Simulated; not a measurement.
# TiH2: one candidate of a structure search, part 2 of 4

The task: take a trial cell of TiH2 to zero force and stress.

DFT PBE, scalar-relativistic, plane waves, PAW.

## Step 3: A loose first relaxation

File input.yaml:

```yaml
crystal:
  lattice:
    - [3.133614, 0.0, 0.0]
    - [0.0, 4.4316, 0.0]
    - [0.0, 0.0, 14.0]
  atoms:
    - { symbol: Ti, position: [0.0, 0.0, 0.5] }
    - { symbol: H, position: [0.5, 0.75, 0.5] }
    - { symbol: H, position: [0.5, 0.25, 0.5] }
  periodic: [true, true, false]
basis:
  ecutwfc: 420
kpoints:
  mp_grid: { grid: [6, 4, 1] }
hamiltonian:
  xc: pbe
scf:
  occupations: { method: gaussian, width: 0.1 }
  lower_state_search: "off"
output:
  forces: true
  stress: true
  eigenvalues: true
relax:
  adjacent_minimum: "off"
  f_tol: 0.04
  max_steps: 70
  cell: { stress_2d_tol: 0.16 }
```

Command:

```sh
dft run input.yaml --threads 1 --pin off --max-ram 2048MiB --backend cpu --events-out ev --progress --plain --runs-dir out
```

The program printed:

```text
Warning: crystal.periodic: the lattice vector that does not repeat stood 0.000° off the slab's normal, 14.000 Å along it as the deck builds it. The run solves the slab on a vector along the normal, 23.800 Å long, with every atom where it was (on the deck's vector they left 14.00 Å outside them, and the widest stretch free of ions among them is 0.00 Å). A fractional position that the run reports is one of the run's cell, which starts as this one, and not of the deck's: it goes into a deck with that cell's vectors. The slab on that cell runs as it stands in a deck that lists each atom with its symbol and moment, types crystal.periodic and leaves out crystal.checkpoint, crystal.saddle_side, crystal.structure_sha256, crystal.space_group, crystal.setting, crystal.reduce_to_primitive, crystal.supercell, crystal.defects and each atom's wyckoff. Where those keys changed the vectors of the plane, lay the indices of each lattice_plane and lattice_line anew on these rows. Along the normal they count this vector already. An outside_sphere can name other atoms there (type this run's as sites). In the order of the run's atom list the slab is: crystal.lattice: [[3.133614, 0.0, 0.0], [0.0, 4.4316, 0.0], [0.0, 0.0, 23.8]]; position: [0.0, 0.0, 0.2941176470588235]; position: [0.5, 0.7500000000000001, 0.2941176470588235]; position: [0.5, 0.25, 0.2941176470588235];
Warning: RAYON_NUM_THREADS=1 ignored (pool sized by the plan → 1); use --threads N
crystal.periodic: the lattice vector that does not repeat stood 0.000° off the slab's normal, 14.000 Å along it as the deck builds it. The run solves the slab on a vector along the normal, 23.800 Å long, with every atom where it was (on the deck's vector they left 14.00 Å outside them, and the widest stretch free of ions among them is 0.00 Å). A fractional position that the run reports is one of the run's cell, which starts as this one, and not of the deck's: it goes into a deck with that cell's vectors. The slab on that cell runs as it stands in a deck that lists each atom with its symbol and moment, types crystal.periodic and leaves out crystal.checkpoint, crystal.saddle_side, crystal.structure_sha256, crystal.space_group, crystal.setting, crystal.reduce_to_primitive, crystal.supercell, crystal.defects and each atom's wyckoff. Where those keys changed the vectors of the plane, lay the indices of each lattice_plane and lattice_line anew on these rows. Along the normal they count this vector already. An outside_sphere can name other atoms there (type this run's as sites). In the order of the run's atom list the slab is: crystal.lattice: [[3.133614, 0.0, 0.0], [0.0, 4.4316, 0.0], [0.0, 0.0, 23.8]]; position: [0.0, 0.0, 0.2941176470588235]; position: [0.5, 0.7500000000000001, 0.2941176470588235]; position: [0.5, 0.25, 0.2941176470588235];
Engine: dft, aarch64-unknown-linux-gnu
Pseudopotentials: kind: paw
Pseudopotential: Ti, paw, valence charge 12, recommended cutoff 420 eV (normal), Ti.paw
Pseudopotential: H, paw, valence charge 1, recommended cutoff 420 eV (normal), H.paw
Functional definition: PBE
  parameter kappa = 0.804
  parameter beta = 0.06672455060314922
  exchange = pbe_x(kappa = kappa, mu = beta*pi^2/3)
  correlation = pbe_c(beta = beta)
Crystal: 3 atoms, lattice volume = 330.509 Å³
Basis set: ecut = 420 eV, 6479 PW (Γ), exchange–correlation on 48×60×320 points (8 copies of the dense FFT grid, shifted against one another)
Bands: 11, of which v1, the nominal top of the filled ones, is band 7 counted from 1 (6 counted from 0)
Symmetry: 8 space group operations
Space group: Pmmm (ITA 47), of the structure as read, at distance tolerance 6.9e-5 Å
k-points: 12 of 24
Non-local potential: Ti, projectors of the file, l = 0: 3, l = 1: 2, l = 2: 3, l = 3: 1
Non-local potential: H, projectors of the file, l = 0: 2, l = 1: 1
PAW form: soft (Blöchl's): semilocal exchange-correlation on the pseudo side does not see the compensation charge
PAW one-centre angular grid: Ti, 590 points (default); XC on 64 Gauss nodes
PAW one-centre angular grid: H, 110 points (default); XC on 64 Gauss nodes
Initial density: superposition of atomic densities (neutral atoms: chi_scale 0, normalization atom), corrected by the library's trained network
Initial wavefunctions: pseudopotential atomic-orbital guess
Functional: x = pbe(κ = 0.804, μ = 0.2195149727645171), c = pbe(β = 0.06672455060314922)
SCF iter   1: F=—  HF=-2528.931756 eV  |F-HF|=—  |Δ(HF+E_count)|=         —  Δρ=1.17e-2  dr2=3.30e-1  ethr=1.77e-3  ⟨swp⟩=6.7  Hψ=904  notcnv=0
preconditioner: auto → LDOS  [metal: Δε(μ)=0.015 eV  Ē_g=3.616 eV  σ=0.100 eV  W_gap=0.08  n_scr=22 (ndim 8)  ℏωp=5.0 eV  f_vac=0.781  D(μ)=5.78/eV (n_scr^D=30)  β→1.0]
SCF iter   2: F=—  HF=-2529.001502 eV  |F-HF|=—  |Δ(HF+E_count)|=   6.97e-2  Δρ=1.94e-2  dr2=7.30e-1  ethr=1.77e-3  ⟨swp⟩=2.3  Hψ=357  notcnv=0  recentre
SCF iter   3: F=—  HF=-2528.868810 eV  |F-HF|=—  |Δ(HF+E_count)|=   1.33e-1  Δρ=4.15e-3  dr2=4.20e-2  ethr=1.77e-3  ⟨swp⟩=3.1  Hψ=264  notcnv=0
SCF iter   4: F=—  HF=-2528.878026 eV  |F-HF|=—  |Δ(HF+E_count)|=   9.22e-3  Δρ=4.32e-3  dr2=4.79e-2  ethr=3.00e-4  ⟨swp⟩=2.8  Hψ=310  notcnv=0
SCF iter   5: F=—  HF=-2528.873247 eV  |F-HF|=—  |Δ(HF+E_count)|=   4.78e-3  Δρ=2.22e-3  dr2=9.32e-3  ethr=3.00e-4  ⟨swp⟩=1.8  Hψ=171  notcnv=0
SCF iter   6: F=—  HF=-2528.871449 eV  |F-HF|=—  |Δ(HF+E_count)|=   1.80e-3  Δρ=9.48e-4  dr2=1.93e-3  ethr=6.65e-5  ⟨swp⟩=1.4  Hψ=151  notcnv=0
SCF iter   7: F=—  HF=-2528.871276 eV  |F-HF|=—  |Δ(HF+E_count)|=   1.73e-4  Δρ=3.68e-4  dr2=3.43e-4  ethr=1.38e-5  ⟨swp⟩=1.6  Hψ=152  notcnv=0
SCF iter   8: F=—  HF=-2528.871265 eV  |F-HF|=—  |Δ(HF+E_count)|=   1.19e-5  Δρ=1.09e-4  dr2=3.30e-5  ethr=2.45e-6  ⟨swp⟩=1.8  Hψ=161  notcnv=0
SCF iter   9: F=—  HF=-2528.871304 eV  |F-HF|=—  |Δ(HF+E_count)|=   3.94e-5  Δρ=9.93e-5  dr2=2.15e-5  ethr=2.36e-7  ⟨swp⟩=2.0  Hψ=155  notcnv=0
SCF iter  10: F=—  HF=-2528.871303 eV  |F-HF|=—  |Δ(HF+E_count)|=   1.25e-6  Δρ=1.85e-5  dr2=6.65e-7  ethr=1.53e-7  ⟨swp⟩=1.6  Hψ=149  notcnv=0
SCF iter  11: F=-2528.871303 eV  HF=-2528.871303 eV  |F-HF|=6.53e-8  |Δ(HF+E_count)|=   2.20e-7  Δρ=4.50e-6  dr2=7.41e-8  ethr=7.14e-10  ⟨swp⟩=5.3  Hψ=810  notcnv=0
SCF 1 converged in 11 iterations: F = -2528.871303 eV  dr2 = 7.41e-8
relax step   1: F+E_penalty+E_count = -2528.87130303 eV  Δ(F+E_penalty+E_count) = +0.000e0 eV  max|allowed force component| = 1.426e-1 eV/Å  Δτ_max = 0.0000 Å  P = -2.948 N/m  Ω = 330.509 Å³  fix = [c, alpha, beta]  reactions: c +0.000 N/m  (11 SCF iters, dr2 threshold 1.00e-7 eV, accepted)
Crystal: 3 atoms, lattice volume = 315.887 Å³
Basis set: ecut = 420 eV, 6121 PW (Γ), exchange–correlation on 48×60×320 points (8 copies of the dense FFT grid, shifted against one another)
Initial density: handed on by an earlier stage of this run
Initial wavefunctions: those handed on with the density
iter 1 solved again at ethr=4.49e-4 eV; its pass at ethr=3.10e-3 eV (dr2=6.28e-2 eV) is discarded
SCF iter   1: F=—  HF=-2529.106149 eV  |F-HF|=—  |Δ(HF+E_count)|=         —  Δρ=4.64e-3  dr2=6.70e-2  ethr=4.49e-4  ⟨swp⟩=1.7  Hψ=1061  notcnv=0
preconditioner: auto → LDOS  [metal: Δε(μ)=0.022 eV  Ē_g=4.066 eV  σ=0.100 eV  W_gap=0.12  n_scr=26 (ndim 8)  ℏωp=5.1 eV  f_vac=0.789  D(μ)=7.07/eV (n_scr^D=36)  β→1.0]
SCF iter   2: F=—  HF=-2529.091125 eV  |F-HF|=—  |Δ(HF+E_count)|=   1.50e-2  Δρ=4.44e-3  dr2=3.17e-2  ethr=4.49e-4  ⟨swp⟩=2.6  Hψ=252  notcnv=0
SCF iter   3: F=—  HF=-2529.086256 eV  |F-HF|=—  |Δ(HF+E_count)|=   4.87e-3  Δρ=7.98e-4  dr2=1.64e-3  ethr=2.27e-4  ⟨swp⟩=2.8  Hψ=261  notcnv=0
SCF iter   4: F=—  HF=-2529.086639 eV  |F-HF|=—  |Δ(HF+E_count)|=   3.84e-4  Δρ=3.58e-4  dr2=3.17e-4  ethr=1.17e-5  ⟨swp⟩=2.5  Hψ=188  notcnv=0
SCF iter   5: F=—  HF=-2529.086713 eV  |F-HF|=—  |Δ(HF+E_count)|=   7.40e-5  Δρ=1.53e-4  dr2=4.41e-5  ethr=2.26e-6  ⟨swp⟩=2.5  Hψ=174  notcnv=0
SCF iter   6: F=—  HF=-2529.086778 eV  |F-HF|=—  |Δ(HF+E_count)|=   6.48e-5  Δρ=5.77e-5  dr2=9.96e-6  ethr=3.15e-7  ⟨swp⟩=2.5  Hψ=200  notcnv=0
SCF iter   7: F=—  HF=-2529.086783 eV  |F-HF|=—  |Δ(HF+E_count)|=   4.93e-6  Δρ=2.64e-5  dr2=1.70e-6  ethr=7.11e-8  ⟨swp⟩=2.3  Hψ=184  notcnv=0
SCF iter   8: F=—  HF=-2529.086784 eV  |F-HF|=—  |Δ(HF+E_count)|=   1.20e-6  Δρ=1.05e-5  dr2=3.74e-7  ethr=2.14e-9  ⟨swp⟩=8.2  Hψ=724  notcnv=0
SCF iter   9: F=-2529.086784 eV  HF=-2529.086784 eV  |F-HF|=1.13e-8  |Δ(HF+E_count)|=   1.13e-7  Δρ=3.03e-6  dr2=1.62e-8  ethr=2.14e-9  ⟨swp⟩=5.6  Hψ=607  notcnv=0
SCF 2 converged in 9 iterations: F = -2529.086784 eV  dr2 = 1.62e-8
relax step   2: F+E_penalty+E_count = -2529.08678446 eV  Δ(F+E_penalty+E_count) = -2.155e-1 eV  max|allowed force component| = 5.397e-2 eV/Å  Δτ_max = 0.0122 Å  P = -1.465 N/m  Ω = 315.887 Å³  energy of the carried Pulay correction = +1.168e-3 eV  fix = [c, alpha, beta]  reactions: c +0.000 N/m  (9 SCF iters, dr2 threshold 3.00e-7 eV, accepted)
Crystal: 3 atoms, lattice volume = 304.033 Å³
Basis set: ecut = 420 eV, 5941 PW (Γ), exchange–correlation on 48×60×320 points (8 copies of the dense FFT grid, shifted against one another)
iter 1 solved again at ethr=5.67e-4 eV; its pass at ethr=3.10e-3 eV (dr2=7.94e-2 eV) is discarded
SCF iter   1: F=—  HF=-2529.258054 eV  |F-HF|=—  |Δ(HF+E_count)|=         —  Δρ=5.55e-3  dr2=8.28e-2  ethr=5.67e-4  ⟨swp⟩=1.4  Hψ=1109  notcnv=0
preconditioner: auto → LDOS  [metal: Δε(μ)=0.052 eV  Ē_g=4.201 eV  σ=0.100 eV  W_gap=0.28  n_scr=26 (ndim 8)  ℏωp=5.2 eV  f_vac=0.790  D(μ)=4.76/eV (n_scr^D=26)  β→1.0]
SCF iter   2: F=—  HF=-2529.241655 eV  |F-HF|=—  |Δ(HF+E_count)|=   1.64e-2  Δρ=4.52e-3  dr2=3.31e-2  ethr=5.67e-4  ⟨swp⟩=2.8  Hψ=271  notcnv=0
SCF iter   3: F=—  HF=-2529.237122 eV  |F-HF|=—  |Δ(HF+E_count)|=   4.53e-3  Δρ=1.08e-3  dr2=3.54e-3  ethr=2.37e-4  ⟨swp⟩=2.8  Hψ=300  notcnv=0
SCF iter   4: F=—  HF=-2529.236762 eV  |F-HF|=—  |Δ(HF+E_count)|=   3.60e-4  Δρ=2.75e-4  dr2=2.41e-4  ethr=2.53e-5  ⟨swp⟩=2.0  Hψ=160  notcnv=0
SCF iter   5: F=—  HF=-2529.236874 eV  |F-HF|=—  |Δ(HF+E_count)|=   1.12e-4  Δρ=8.09e-5  dr2=1.15e-5  ethr=1.72e-6  ⟨swp⟩=3.0  Hψ=254  notcnv=0
SCF iter   6: F=—  HF=-2529.236886 eV  |F-HF|=—  |Δ(HF+E_count)|=   1.23e-5  Δρ=2.31e-5  dr2=1.02e-6  ethr=8.21e-8  ⟨swp⟩=3.0  Hψ=237  notcnv=0
SCF iter   7: F=-2529.236889 eV  HF=-2529.236889 eV  |F-HF|=8.70e-8  |Δ(HF+E_count)|=   2.35e-6  Δρ=1.18e-5  dr2=2.73e-7  ethr=2.14e-9  ⟨swp⟩=8.6  Hψ=742  notcnv=0
SCF 3 converged in 7 iterations: F = -2529.236889 eV  dr2 = 2.73e-7
relax step   3: F+E_penalty+E_count = -2529.23688866 eV  Δ(F+E_penalty+E_count) = -1.501e-1 eV  max|allowed force component| = 3.997e-2 eV/Å  Δτ_max = 0.0664 Å  P = -0.488 N/m  Ω = 304.033 Å³  energy of the carried Pulay correction = +2.155e-3 eV  fix = [c, alpha, beta]  reactions: c +0.000 N/m  (7 SCF iters, dr2 threshold 3.00e-7 eV, accepted)
[... from here on, the SCF cycles and remarks between the steps are left out ...]
relax step   4: F+E_penalty+E_count = -2529.33636885 eV  Δ(F+E_penalty+E_count) = -9.948e-2 eV  max|allowed force component| = 2.064e-1 eV/Å  Δτ_max = 0.0024 Å  P = +1.147 N/m  Ω = 297.613 Å³  energy of the carried Pulay correction = +2.705e-3 eV  fix = [c, alpha, beta]  reactions: c +0.000 N/m  (8 SCF iters, dr2 threshold 3.00e-7 eV, accepted)
relax step   5: F+E_penalty+E_count = -2529.39643279 eV  Δ(F+E_penalty+E_count) = -6.006e-2 eV  max|allowed force component| = 5.941e-2 eV/Å  Δτ_max = 0.0029 Å  P = +0.795 N/m  Ω = 304.607 Å³  energy of the carried Pulay correction = +2.106e-3 eV  fix = [c, alpha, beta]  reactions: c +0.000 N/m  (7 SCF iters, dr2 threshold 3.00e-7 eV, accepted)
relax step   6: F+E_penalty+E_count = -2529.42331719 eV  Δ(F+E_penalty+E_count) = -2.688e-2 eV  max|allowed force component| = 1.488e-2 eV/Å  Δτ_max = 0.0335 Å  P = +0.364 N/m  Ω = 316.916 Å³  energy of the carried Pulay correction = +1.084e-3 eV  fix = [c, alpha, beta]  reactions: c +0.000 N/m  (6 SCF iters, dr2 threshold 3.00e-7 eV, accepted)
relax step   7: F+E_penalty+E_count = -2529.42853499 eV  Δ(F+E_penalty+E_count) = -5.218e-3 eV  max|allowed force component| = 1.553e-2 eV/Å  Δτ_max = 0.0221 Å  P = +0.021 N/m  Ω = 325.188 Å³  energy of the carried Pulay correction = +4.190e-4 eV  fix = [c, alpha, beta]  reactions: c +0.000 N/m  (6 SCF iters, dr2 threshold 3.00e-7 eV, accepted)
relax step   8: F+E_penalty+E_count = -2529.44212294 eV  Δ(F+E_penalty+E_count) = -1.359e-2 eV  max|allowed force component| = 1.454e-2 eV/Å  Δτ_max = 0.0000 Å  P = +0.204 N/m  Ω = 325.188 Å³  fix = [c, alpha, beta]  reactions: c +0.000 N/m  stress off target by 4.44e-1 N/m on what of the cell is left free  SCF on the basis re-selected at this cell (its energy is not comparable with the rows above)  (8 SCF iters)
relax step   9: F+E_penalty+E_count = -2529.45232650 eV  Δ(F+E_penalty+E_count) = -1.020e-2 eV  max|allowed force component| = 1.766e-2 eV/Å  Δτ_max = 0.0368 Å  P = +0.214 N/m  Ω = 335.537 Å³  energy of the carried Pulay correction = -8.463e-4 eV  fix = [c, alpha, beta]  reactions: c +0.000 N/m  (6 SCF iters, dr2 threshold 3.00e-7 eV, accepted)
relax step  10: F+E_penalty+E_count = -2529.45824892 eV  Δ(F+E_penalty+E_count) = -5.922e-3 eV  max|allowed force component| = 9.473e-3 eV/Å  Δτ_max = 0.0386 Å  P = +0.095 N/m  Ω = 348.739 Å³  energy of the carried Pulay correction = -1.887e-3 eV  fix = [c, alpha, beta]  reactions: c +0.000 N/m  (6 SCF iters, dr2 threshold 2.85e-7 eV, accepted)
relax step  11: F+E_penalty+E_count = -2529.45912584 eV  Δ(F+E_penalty+E_count) = -8.769e-4 eV  max|allowed force component| = 8.830e-3 eV/Å  Δτ_max = 0.0259 Å  P = +0.032 N/m  Ω = 357.807 Å³  energy of the carried Pulay correction = -2.580e-3 eV  fix = [c, alpha, beta]  reactions: c +0.000 N/m  (9 SCF iters, accepted)
Basis set: ecut = 420 eV, 7025 PW (Γ), exchange–correlation on 36×80×320 points (8 copies of the dense FFT grid, shifted against one another)
iter 1 solved again at ethr=2.97e-7 eV; its pass at ethr=3.10e-3 eV (dr2=4.15e-5 eV) is discarded
SCF iter   1: F=—  HF=-2529.460308 eV  |F-HF|=—  |Δ(HF+E_count)|=         —  Δρ=2.07e-4  dr2=1.12e-5  ethr=2.97e-7  ⟨swp⟩=4.2  Hψ=1352  notcnv=0
preconditioner: auto → LDOS  [metal: Δε(μ)=0.052 eV  Ē_g=4.069 eV  σ=0.100 eV  W_gap=0.28  n_scr=30 (ndim 8)  ℏωp=4.8 eV  f_vac=0.809  D(μ)=3.98/eV (n_scr^D=24)  β→1.0]
SCF iter   2: F=—  HF=-2529.464431 eV  |F-HF|=—  |Δ(HF+E_count)|=   4.12e-3  Δρ=2.58e-5  dr2=1.77e-6  ethr=7.99e-8  ⟨swp⟩=3.3  Hψ=249  notcnv=0
SCF iter   3: F=—  HF=-2529.464419 eV  |F-HF|=—  |Δ(HF+E_count)|=   1.21e-5  Δρ=1.28e-5  dr2=3.20e-7  ethr=1.26e-8  ⟨swp⟩=2.1  Hψ=217  notcnv=0
SCF iter   4: F=—  HF=-2529.464419 eV  |F-HF|=—  |Δ(HF+E_count)|=   5.91e-7  Δρ=2.92e-6  dr2=2.37e-8  ethr=2.29e-9  ⟨swp⟩=3.4  Hψ=239  notcnv=0
SCF iter   5: F=—  HF=-2529.464419 eV  |F-HF|=—  |Δ(HF+E_count)|=   4.10e-8  Δρ=1.87e-6  dr2=9.27e-9  ethr=1.69e-10  ⟨swp⟩=3.0  Hψ=234  notcnv=0
SCF iter   6: F=—  HF=-2529.464419 eV  |F-HF|=—  |Δ(HF+E_count)|=   5.52e-9  Δρ=2.99e-7  dr2=4.35e-10  ethr=6.62e-11  ⟨swp⟩=2.5  Hψ=201  notcnv=0
SCF iter   7: F=-2529.464419 eV  HF=-2529.464419 eV  |F-HF|=3.90e-10  |Δ(HF+E_count)|=   4.72e-9  Δρ=1.39e-7  dr2=8.88e-11  ethr=2.19e-12  ⟨swp⟩=7.1  Hψ=576  notcnv=0
SCF 12 converged in 7 iterations: F = -2529.464419 eV  dr2 = 8.88e-11
relax step  12: F+E_penalty+E_count = -2529.46441936 eV  Δ(F+E_penalty+E_count) = -5.294e-3 eV  max|allowed force component| = 7.553e-3 eV/Å  Δτ_max = 0.0000 Å  P = +0.084 N/m  Ω = 357.807 Å³  fix = [c, alpha, beta]  reactions: c +0.000 N/m  stress off target by 1.30e-1 N/m on what of the cell is left free  SCF on the basis re-selected at this cell (its energy is not comparable with the rows above)  (7 SCF iters)
basis re-selected at this cell: Δ(F+E_penalty+E_count) = -5.294e-3 eV, ΔP = +0.052 N/m vs the last step (what re-selecting the basis moved, of the pressure what is left beyond the Pulay correction that the steps carried, after the strain that the cell walked since its last selection, with what the two solves' SCF thresholds leave and, on support functions, any second-order correction that the steps lacked; it is no measure of the basis error at this ecutwfc). The dense FFT grid was sized anew with the basis: this SCF ran on 18×40×160 points, the steps before it on 18×36×160, so part of this shift can come from that change (see relax.cell in the input reference). This SCF's stress stands 1.30e-1 N/m from its target on what of the cell is left free (relax.cell.stress_2d_tol is 1.60e-1 N/m) and its largest allowed force component is 7.55e-3 eV/Å (relax.f_tol is 4.00e-2 eV/Å): within both
SCF converged after 7 iterations
Free energy (F): -2529.464419 eV
Harris-Foulkes:  -2529.464419 eV  (|F-HF|=3.90e-10)
Internal energy: -2529.444497 eV  (E = F + TS)
E sigma→0 (E₀):  -2529.454458 eV
Entropy (-TS):   -0.019923 eV (-6.641 meV/atom)
Fermi energy:    -3.565499 eV
--- Per-component energies (eV) ---
  E_band       = -380.637583
  E_kinetic    = 298.246526
  E_local      = -7931.665377  (includes V_loc(G=0)·N_el)
  E_nonlocal   = 12.176995
  E_hartree    = 3777.928248
  E_xc         = -113.714759
  E_vxc        = -142.688578  (∫ρ·V_xc dr)
  E_paw        = -1048.996892  (= ΣΔE_a)
  E_vpaw       = -172.561903  (= ΣTr[D̂ρ^β])
  E_aug_tail   = -0.002299  (compensation charges beyond the density's cutoff)
  E_ewald      = 2476.583061
  E_smearing   = -0.019923  (= −TS)
  E_closure    = -0.000000  (closes the sum)
  Σ components = -2529.464419   (vs F -2529.464419, Δ=0.00e0)
--- Forces (eV/Å), atoms counted from 1 ---
  atom   1  Ti     0.00000000     0.00000000     0.00000000
  atom   2  H      0.00000000    -0.00755338    -0.00000000
  atom   3  H      0.00000000     0.00755338     0.00000000
  max |Σ_I F_I| component: 8.67e-19 eV/Å
--- 2D stress c σ (N/m, compression-positive) ---
        0.038098      -0.000000       0.000000
       -0.000000       0.130139       0.000000
        0.000000       0.000000       0.000000
  P = ½ c Tr σ = 0.0841 N/m
--- Band table (eV; the first three rows and the last of 12) ---
  k-point 0: bands = ["-60.8073", "-37.3028", "-37.2031", "-36.2018", "-9.2118", "-6.2566", "-4.3285", "-3.6883", "-3.2793", "-2.4057", "-1.1118"]
  k-point 1: bands = ["-60.8073", "-37.3028", "-37.2031", "-36.2018", "-9.0965", "-6.5837", "-4.2047", "-3.6634", "-3.3353", "-2.2211", "-1.1125"]
  k-point 2: bands = ["-60.8073", "-37.3028", "-37.2031", "-36.2018", "-8.9581", "-6.8995", "-4.1145", "-3.6370", "-3.3805", "-2.0160", "-1.1132"]
  k-point 11: bands = ["-60.6708", "-37.1963", "-37.1351", "-37.0699", "-7.7836", "-5.2988", "-4.3424", "-2.5954", "-2.3405", "-1.5678", "1.6542"]
--- Relaxed structure (10 steps of the walk, 10 accepted, 2 SCFs on fresh bases) ---
  F+E_penalty+E_count = -2529.46441936 eV   max|allowed force component| = 7.553e-3 eV/Å   (the final SCF, on the basis selected at the relaxed cell)
  cell:  # Å, volume = 357.8065 Å³
    - [2.60194170523442, 0.0, 0.0]
    - [0.0, 5.77794911774105, 0.0]
    - [0.0, 0.0, 23.8]
  atoms:
    - { symbol: Ti, position: [-2.5608476671388e-36, 0.0, 0.29411764705882354] }
    - { symbol: H, position: [0.5, 0.7664652877331392, 0.29411764705882354] }
    - { symbol: H, position: [0.5, 0.233534712266861, 0.29411764705882354] }
```

It took 41 s on 1 thread of Arm Neoverse V2, shared host; peak memory 0.46 GiB.

Step by step:

| step | energy from step 1 (eV/cell) | largest force component (eV/Å) | area (Å²) |
| --- | --- | --- | --- |
| 1 | 0.0000 | 0.1426 | 13.887 |
| 2 | -0.2155 | 0.0540 | 13.273 |
| 3 | -0.3656 | 0.0400 | 12.774 |
| 4 | -0.4651 | 0.2064 | 12.505 |
| 5 | -0.5251 | 0.0594 | 12.799 |
| 6 | -0.5520 | 0.0149 | 13.316 |
| 7 | -0.5572 | 0.0155 | 13.663 |
| 8 | -0.5708 | 0.0145 | 13.663 |
| 9 | -0.5810 | 0.0177 | 14.098 |
| 10 | -0.5869 | 0.0095 | 14.653 |
| 11 | -0.5878 | 0.0088 | 15.034 |
| 12 | -0.5931 | 0.0076 | 15.034 |

Step 1 is the start. The plane-wave basis is chosen anew at steps 8, 12, where the geometry repeats and the energy can jump. The program itself set the box along c to 23.8 Å, to cut off the images.

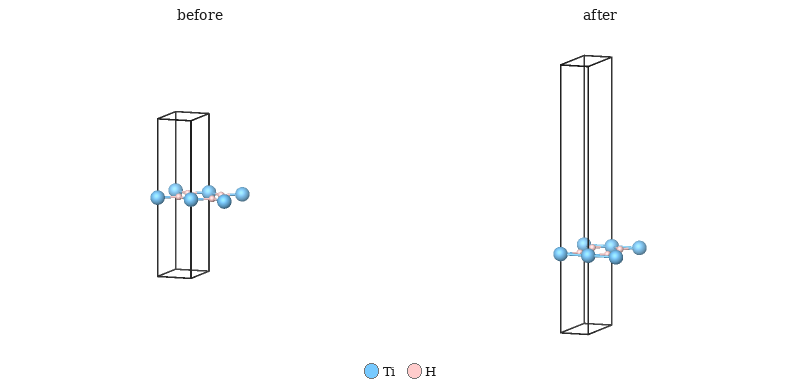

The sheet before (left) and after (right) the relaxation, at one scale.

|  | before | after |
| --- | --- | --- |
| a (Å) | 3.134 | 2.602 |
| b (Å) | 4.432 | 5.778 |
| γ (°) | 90.0 | 90.0 |
| area (Å²/atom) | 4.63 | 5.01 |
| thickness between outermost nuclei (Å) | 0.00 | 0.00 |
| shortest distance (Å) | 1.919 | 1.874 |
| layer group | pmmm (No. 37) | pmmm (No. 37) |

(Part 2 of 4 ends here.)
